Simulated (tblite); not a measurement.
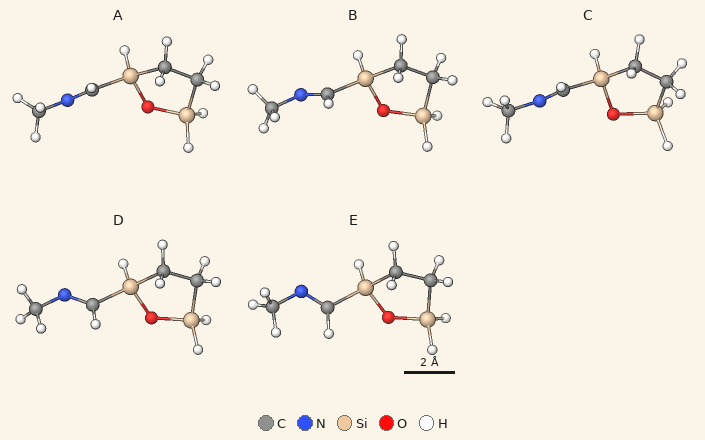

5 geometries from one relaxation of C$_{4}$H$_{11}$NOSi$_{2}$, in shuffled order. A ball-and-stick model, seen from a free direction.

These are results of tblite 0.8.0, GFN2-xTB geometry optimisation, gas phase, not measurements. 

Question: Put them in the order of the run, from the start to the converged end.

Answer: C, A, B, D, E. They are steps 0, 68, 118, 143, 212, at +75.1 kJ/mol, +9.18 kJ/mol, +6.25 kJ/mol, +2.09 kJ/mol relative to the last. Over 212 geometry steps the energy falls by 75.1 kJ/mol. The atom that moves furthest after the best rigid fit is an H atom (2.11 Å). By element the largest moves are H 2.11 Å, C 0.71 Å, N 0.70 Å, O 0.43 Å, Si 0.35 Å. Some distances before and after: O–Si 1.715 → 1.639 Å, C–Si 1.848 → 1.912 Å, C–H 1.062 → 1.105 Å, C–H 1.127 → 1.091 Å. Among the angles between lasting bonds that change: Si–O–Si 103.2° → 119.8°, C–Si–O 108.1° → 98.5°, C–Si–O 107.4° → 98.1°. Among other motions, torsion angles change about C–Si by about 95°, C–Si by about 25°, C–C by about 25°. The run took 3.3 s on 1 thread of Arm Neoverse N1, on a shared host.
